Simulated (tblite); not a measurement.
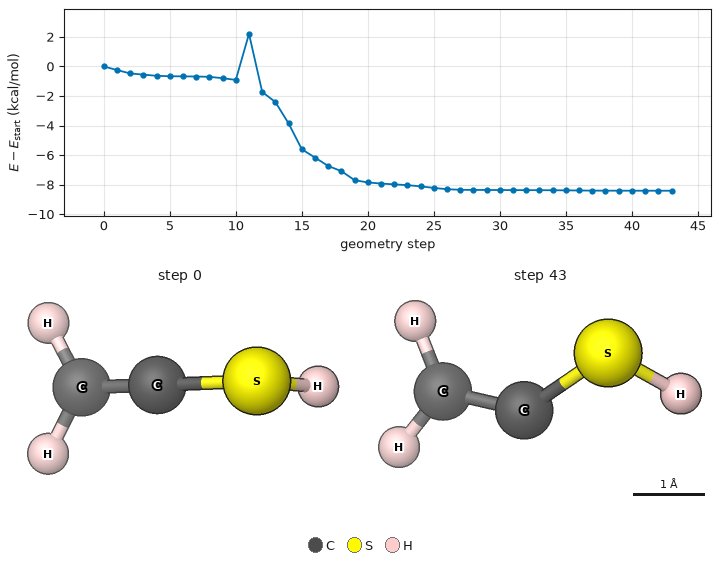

First and last geometry of a relaxation of C₂H₃S (multiplicity 2), with the history of the run. A ball-and-stick model, seen at a tilt.

The calculation used GFN2-xTB geometry optimisation, gas phase (tblite). 

**Read the history and describe the run.**

It converged. Over 43 geometry steps the energy falls by 8.41 kcal/mol. The S atom moves most after the best rigid fit: 0.47 Å. Largest moves by element: S 0.47 Å, C 0.40 Å, H 0.26 Å. Some distances before and after: C–C 1.282 → 1.301 Å, C–S 1.704 → 1.692 Å, C–H 1.089 → 1.079 Å. Among the angles between lasting bonds that change: C–C–S 178.9° → 137.7°, C–C–H 121.2° → 124.3°, H–C–H 117.9° → 115.0°.

Timing: the GFN2-xTB geometry optimisation behind this (6 atoms in its input) needed 0.08 s of wall time on one thread of Arm Neoverse V2, with a peak memory of 0.18 GiB. The host was shared with other jobs, which can slow a run.
